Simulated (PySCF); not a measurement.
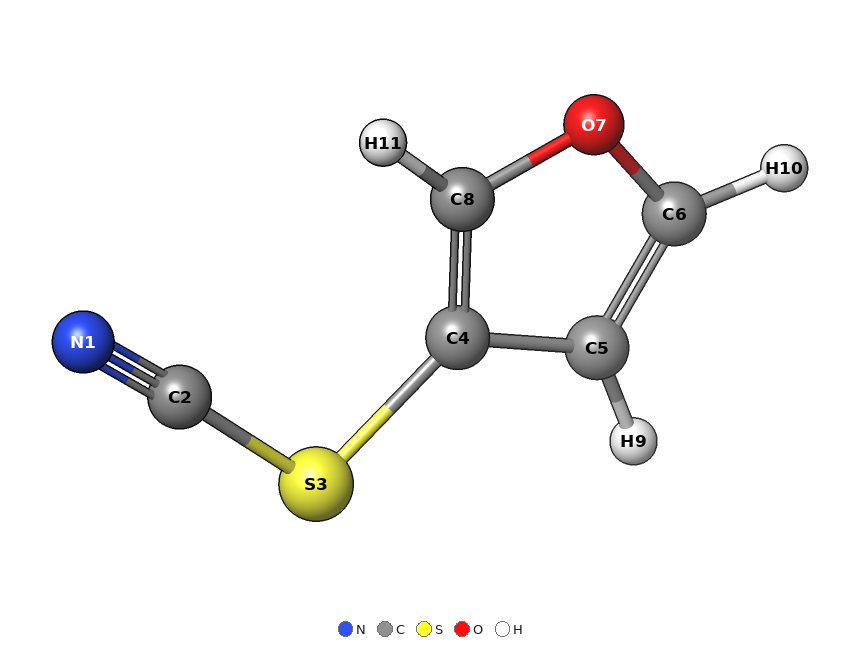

The computed structure is the end point of a PBE0-D3(BJ)/def2-SVP optimisation. No frequency run is at hand to confirm it as a minimum. Properties computed with B3LYP/pcJ-1 indirect spin-spin coupling, non-relativistic, gas phase (PySCF 2.14.0). Isotopes: 13C, 1H, 15N, 17O, 33S.

Give the spin–spin coupling constants of these pairs, with the number of bonds between them: N1/C2, N1/S3, N1/C4.

```json
{"pair": "N1, C2", "bonds apart": "1", "J (Hz)": "−10.8"}
{"pair": "N1, S3", "bonds apart": "2", "J (Hz)": "6.1"}
{"pair": "N1, C4", "bonds apart": "3", "J (Hz)": "−0.8"}
```

Run time: the B3LYP/pcJ-1 indirect spin-spin coupling run behind this (11 atoms in its input) took 43 s (wall time) on one thread (processor not recorded).
